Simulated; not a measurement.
# CuAs: one candidate of a structure search

Aim: relax a trial structure of CuAs and see where it ends.

Method: DFT PBE, scalar-relativistic, plane waves, PAW.

**1. The starting structure**

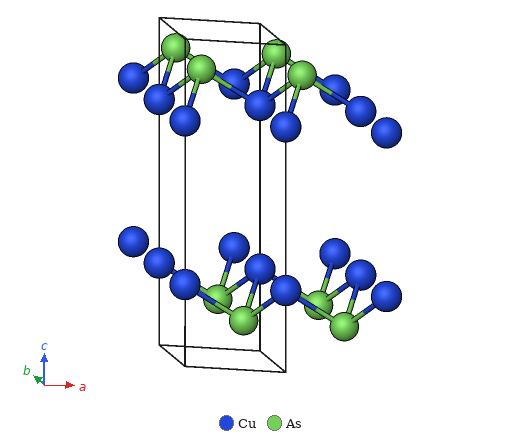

The starting structure, seen slightly off an axis (copper blue, arsenic green). 2×2×1 cells are drawn. Atoms on the faces are drawn again on the opposite ones.

Coordinates:

```
Cu As
1.0
     3.76957    0.00000    0.00000
    -1.88478    3.26454    0.00000
     0.00000    0.00000   12.06261
Cu As
2 2
Direct
  0.00000 0.00000 0.75000
  0.00000 0.00000 0.25000
  0.33333 0.66667 0.87000
  0.66667 0.33333 0.13000
```

A structure generator made this guess: ordered vacancies on the anion sites of cadmium iodide (P-3m1, No. 164). Its size is a rough estimate.

**2. A first look at the guess**

File input.yaml:

```yaml
crystal:
  lattice:
    - [3.76956522, 0.0, 0.0]
    - [-1.88478261, 3.26453924, 0.0]
    - [0.0, 0.0, 12.0626087]
  atoms:
    - { symbol: Cu, position: [0.0, 0.0, 0.75] }
    - { symbol: Cu, position: [0.0, 0.0, 0.25] }
    - { symbol: As, position: [0.33333333, 0.66666667, 0.87] }
    - { symbol: As, position: [0.66666667, 0.33333333, 0.13] }
basis:
  ecutwfc: 420
kpoints:
  mp_grid: { grid: [6, 6, 2] }
hamiltonian:
  xc: pbe
scf:
  occupations: { method: gaussian, width: 0.1 }
  lower_state_search: "off"
output:
  forces: true
  stress: true
  eigenvalues: true
```

Command:

```console
dft run input.yaml --threads 1 --pin off --max-ram 2048MiB --backend cpu --events-out ev --progress --plain --runs-dir out
```

The program printed, shortened:

```text
Warning: RAYON_NUM_THREADS=1 ignored (pool sized by the plan → 1); use --threads N
[...]
Pseudopotentials: kind: paw
Pseudopotential: Cu, paw, valence charge 19, recommended cutoff 420 eV (normal), Cu.paw
Pseudopotential: As, paw, valence charge 15, recommended cutoff 420 eV (normal), As.paw
Functional definition: PBE
[...]
Crystal: 4 atoms, lattice volume = 148.441 Å³
Basis set: ecut = 420 eV, 2909 PW (Γ), exchange–correlation on 54×54×162 points (8 copies of the dense FFT grid, shifted against one another)
Bands: 41, of which v1, the nominal top of the filled ones, is band 34 counted from 1 (33 counted from 0)
Symmetry: 12 space group operations
Space group: P-3m1 (ITA 164), of the structure as read, at distance tolerance 5.3e-5 Å
[...]
SCF converged after 8 iterations
Free energy (F): -22958.824298 eV
[...]
E sigma→0 (E₀):  -22958.818976 eV
Entropy (-TS):   -0.010643 eV (-2.661 meV/atom)
Fermi energy:    3.274485 eV
[...]
--- Forces (eV/Å), atoms counted from 1 ---
  atom   1  Cu     0.00000000     0.00000000     1.71588773
  atom   2  Cu     0.00000000    -0.00000000    -1.71588773
  atom   3  As     0.00000000     0.00000000    -1.50399337
  atom   4  As     0.00000000    -0.00000000     1.50399337
[...]
--- Stress (GPa, compression-positive) ---
       -8.166838       0.000000       0.000000
        0.000000      -8.166838       0.000000
        0.000000       0.000000      -6.129672
  P = ⅓ Tr σ = -7.4878 GPa (-74.878 kbar)
--- Band table (eV; the first three rows and the last of 14) ---
[...]
```

It took 5.5 s on 1 thread of Arm Neoverse V1, shared host; peak memory 0.41 GiB.

Read-out: pressure -7.5 GPa, largest force 1.72 eV/Å, gap on this mesh none (metal). A cheap, loose relaxation comes first.

(Continued in part 2 of 3.)
